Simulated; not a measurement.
CHBClF

Input

```
crystal:
  periodic: [false, false, false]
  atoms:
    - {symbol: F, position_ang: [-0.915505, -1.113179, 1.599520]}
    - {symbol: B, position_ang: [-0.318136, -0.501202, 0.649554]}
    - {symbol: C, position_ang: [0.328927, 0.163171, -0.380747]}
    - {symbol: Cl, position_ang: [-0.358301, 1.610623, -1.050106]}
    - {symbol: H, position_ang: [1.263013, -0.159413, -0.818220]}
basis:
  gaussian: {orbitals: def2-TZVPP}
hamiltonian: {xc: pbe0, dispersion: d4}
output: {orbitals: {seedname: orbitals}}
```

Command:

```sh
dft run in.yaml --threads 2 --pin off --events-out ev --progress --plain --max-ram 4352MiB
```

Geometry: PBE0-D4/def2-TZVP.

All numbers below come from RKS PBE0-D4/def2-TZVPP.

> What will maps of the electron density and electron localisation function show?

B–F (1.28 Å): ρ is about 2.5 e/Å³ halfway; the ELF peaks at about 0.85 between the atoms; a short, strongly polar bond.
C–B (1.39 Å): ρ is about 1.8 e/Å³ halfway; the ELF peaks at about 0.90 between the atoms, as expected for localised, covalent bonding.
C–Cl (1.74 Å): ρ at the midpoint is about 1.4 e/Å³; the ELF peaks at about 0.85 between the atoms (a covalent bond).
C–H (1.08 Å): ρ at the midpoint is about 2 e/Å³; the ELF climbs to about 1 towards the hydrogen, as it does in any bond to H: an ordinary covalent bond to hydrogen.

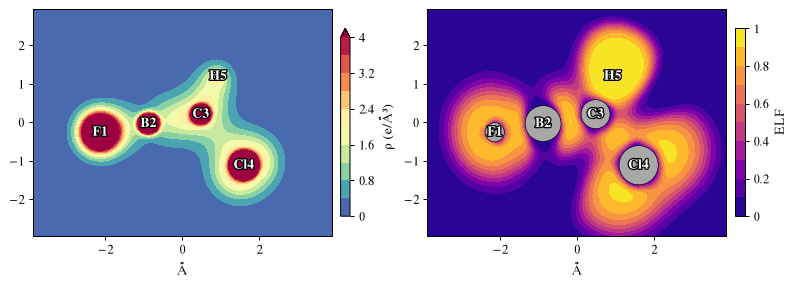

Computed electron density and electron localisation function on the molecular plane, in this order. Grey discs cover the atomic cores in the ELF map. 

Run time: the PBE0-D4/def2-TZVPP run behind this (5 atoms in its input) took 3 s of wall time on 2 threads of Arm Neoverse N1. The host was shared, and the program was a development build.
